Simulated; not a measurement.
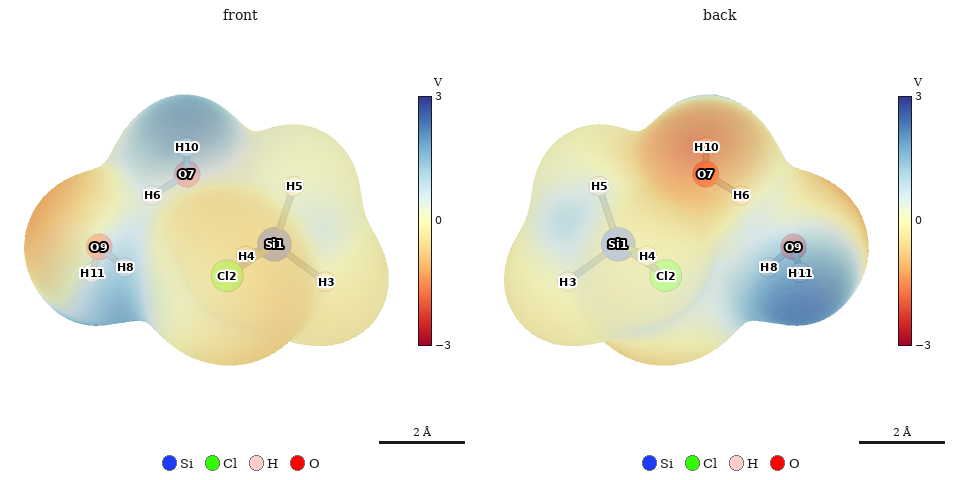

The picture shows: ClH₃Si···H₂O···H₂O. The molecular electrostatic potential painted on the density surface at 0.001 e/bohr³, seen from the front and from behind; the colour scale runs from red (negative) to blue (positive).

These are results of an electronic-structure code, RKS PBE0/6-31G*, not measurements.

```yaml
atoms:
  - { symbol: Si, position_ang: [-0.4783, 0.0029, -1.7102] }
  - { symbol: Cl, position_ang: [1.4652, -0.5173, -1.1096] }
  - { symbol: H, position_ang: [-0.5332, -0.5948, -3.0765] }
  - { symbol: H, position_ang: [-1.4916, -0.6925, -0.8899] }
  - { symbol: H, position_ang: [-0.6203, 1.4649, -1.8726] }
  - { symbol: H, position_ang: [-0.1733, 0.5250, 1.3598] }
  - { symbol: O, position_ang: [-0.5706, 1.1343, 0.6996] }
  - { symbol: H, position_ang: [1.3298, -0.9553, 1.3792] }
  - { symbol: O, position_ang: [0.8083, -0.7473, 2.1703] }
  - { symbol: H, position_ang: [-0.0068, 1.9168, 0.7312] }
  - { symbol: H, position_ang: [0.2709, -1.5367, 2.3187] }
```

Question: Describe the electrostatic potential map.

Answer: The most negative region (about −1.5 V) lies over O7, the most positive (about +2.3 V) over H11. O7 is a likely acceptor of a hydrogen bond.

Time and hardware: the PBE0/6-31G* relaxation behind this (11 atoms in its input) needed 25 s of wall time on 2 threads of Arm Neoverse V1, with a peak memory of 0.17 GiB. Launch command: `dft run input.yaml --threads 2 --pin off --max-ram 3072MiB --backend cpu --events-out ev --progress --plain --runs-dir out`. The host was shared, so the time is rough. The program was a development build.
